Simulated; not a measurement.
Ta2C(OH)2 MXene under blue phosphorene, AC: electronic bands.

Level of theory: plane-wave DFT, PBE-D3(BJ), built-in PAW. Run with cutoff 420 eV, 18×18×1 k-mesh, smearing width 0.02585 eV, 2 layers. The program's warnings: xc potential rough in thin density. The main runs have no spin polarisation; a magnetic state could lie lower and would change these results. The field series itself is without spin-orbit coupling.

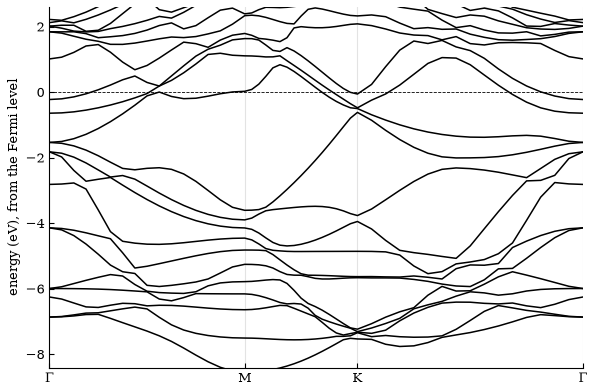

Electronic bands along the path.

Question: What are the main numbers here, and why do they look so?

Of the bands kept, 3 cross the Fermi level on this path. An even count of 54 valence electrons could fill 27 bands, but bands overlap in energy here, so the system is a metal.

Measured cost of this study's runs, whether or not they are used above (Ta2P2H2CO2, 9 atoms), all on 4 threads of Arm Neoverse V2, shared host:

| run | level | k-mesh | cutoff | runs | wall time |
| --- | --- | --- | --- | --- | --- |
| cell relaxation | PBE-D3(BJ) | 12×12×1 | 420 eV | 1 | 1.7 min |
| SCF, bands and DOS | PBE-D3(BJ) | 18×18×1 | 420 eV | 2 | 46 to 54 s each |
| SCF and bands | PBE-D3(BJ) | 18×18×1 | 420 eV | 4 | 20 to 21 s each |
| SCF and bands | PBE, spin-orbit | 12×12×1 | 420 eV | 2 | 78 to 99 s each |
| SCF and bands (altered settings) | PBE-D3(BJ) | 18×18×1 | 420 eV | 1 | 15 s |
| SCF and bands (altered settings) | r2SCAN+D3(BJ) | 18×18×1 | 500 eV | 1 | 58 s |

[Hosts, paths, dates, database ids (printed as entryN), source tags and the programs' standing remarks are cut or masked in the printed files.]

[Maps of the electrostatic potential energy from the program leave out the sawtooth potential of an applied field or a dipole correction, so their vacuum need not be flat; planar profiles and work functions include it.]
